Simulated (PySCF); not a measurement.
**C7H14O (SMILES COC1CCCCC1): density, localisation and related maps**

```
atom    x (Å)    y (Å)    z (Å)
   C   3.0272   0.4126   0.0081
   O   1.8534   0.6926  -0.7064
   C   0.6471   0.4144  -0.0146
   C   0.3313  -1.0849   0.0478
   C  -1.0203  -1.3216   0.7147
   C  -2.1284  -0.5841  -0.0299
   C  -1.8198   0.9085  -0.0902
   C  -0.4696   1.1492  -0.7560
   H   3.8498   0.7989  -0.5915
   H   3.0256   0.9113   0.9862
   H   3.1737  -0.6627   0.1625
   H   0.7231   0.8073   1.0148
   H   0.3193  -1.4765  -0.9715
   H   1.1115  -1.6097   0.6032
   H  -0.9807  -0.9663   1.7475
   H  -1.2340  -2.3923   0.7381
   H  -3.0851  -0.7473   0.4706
   H  -2.2080  -0.9790  -1.0449
   H  -1.8023   1.3157   0.9236
   H  -2.6003   1.4301  -0.6473
   H  -0.4872   0.7884  -1.7855
   H  -0.2368   2.2147  -0.7804
```

Geometry: GFN2-xTB.

Method: PySCF 2.14.0, B97-2/pcSseg-1, SCF density, in a chloroform solvent model, non-relativistic.

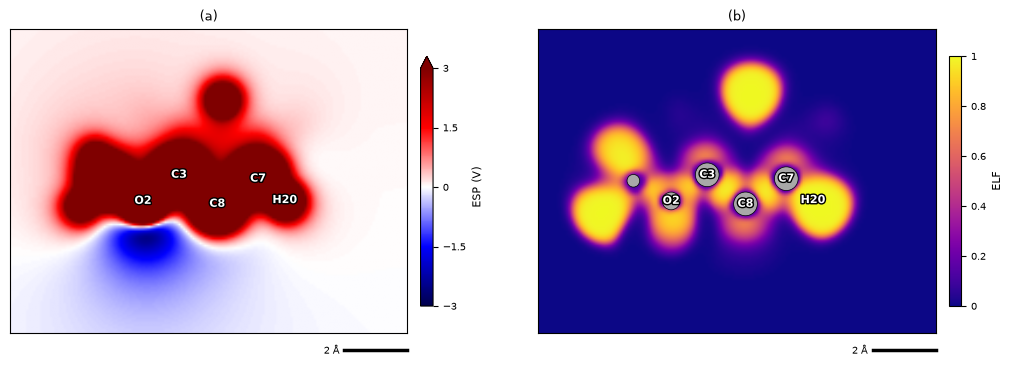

Figure 1. (a) electrostatic potential; (b) ELF on the plane of atoms C8, C7 and H20. Grey discs cover the atomic cores in the ELF map.

Q: Describe what can be read from this map.

A: The section cuts through O, C and H sites.
C–O (1.42 Å): the ELF peaks at about 0.90 between the atoms; a shared but strongly polarised pair.
C–C (1.52 Å): the ELF peaks at about 0.95 between the atoms, as expected for a shared electron pair.
C–H (1.09 Å): the ELF climbs to about 1 towards the hydrogen, as it does in any bond to H: a covalent bond by its length.
The ELF also peaks beside O2, away from the bonds: lone-pair regions.
In this plane, outside the dense part of the molecule, the potential is most negative (−2.5 V) near O2.

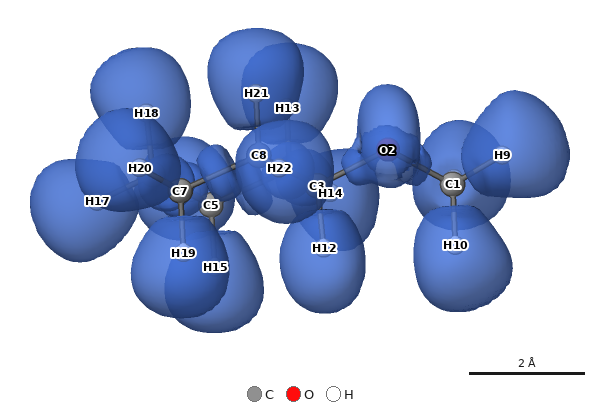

Figure 2. Isosurface of the electron localisation function at 0.75 (blue), seen from one side. Core shells and regions of very low density are left out.

Q: Identify the bonds, lone pairs and shells in this picture.

A: At this value the surface marks out six regions between bonded C–C atoms (shared pairs), 14 regions around hydrogen nuclei and one region on O in which the atom's valence shell and bonds are merged. Profiles from the grid: C–O (1.40 Å): the ELF peaks at about 0.90 between the atoms; a shared but strongly polarised pair.

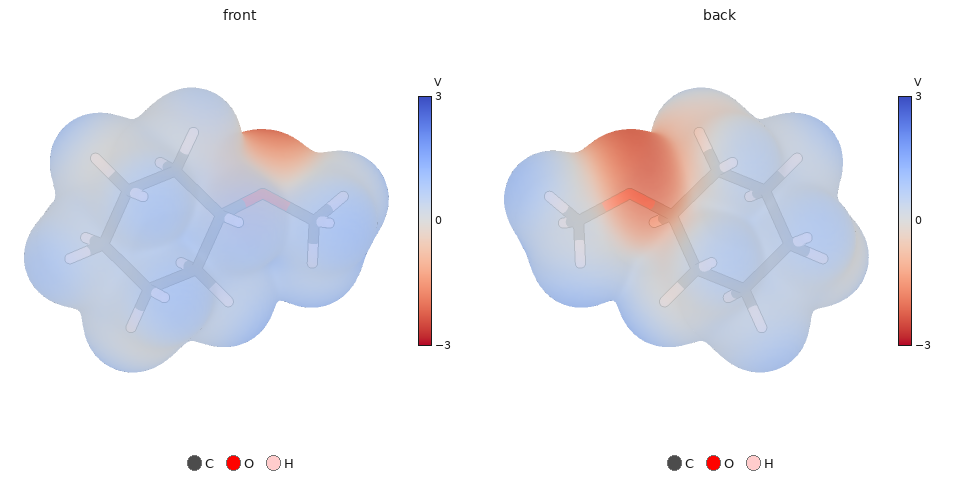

Figure 3. The electrostatic potential painted on the density surface at 0.004 e/bohr³, seen from the front and from behind; the colour scale runs from red (negative) to blue (positive).

Q: Where is the surface potential most negative and most positive?

A: The most negative region (about −2.1 V) lies over O2, the most positive (about +0.9 V) over the C and H atoms. O2 is a likely acceptor of a hydrogen bond.

Q: What dipole moment does the calculation give?

A: Its dipole moment is 1.59 D.

Run time: the B97-2/pcSseg-1 NMR shielding run behind this (22 atoms in its input) took 37 s of wall time on one thread of Arm Neoverse V2, with a peak memory of 1.1 GiB. The host was shared with other jobs, which can slow a run.
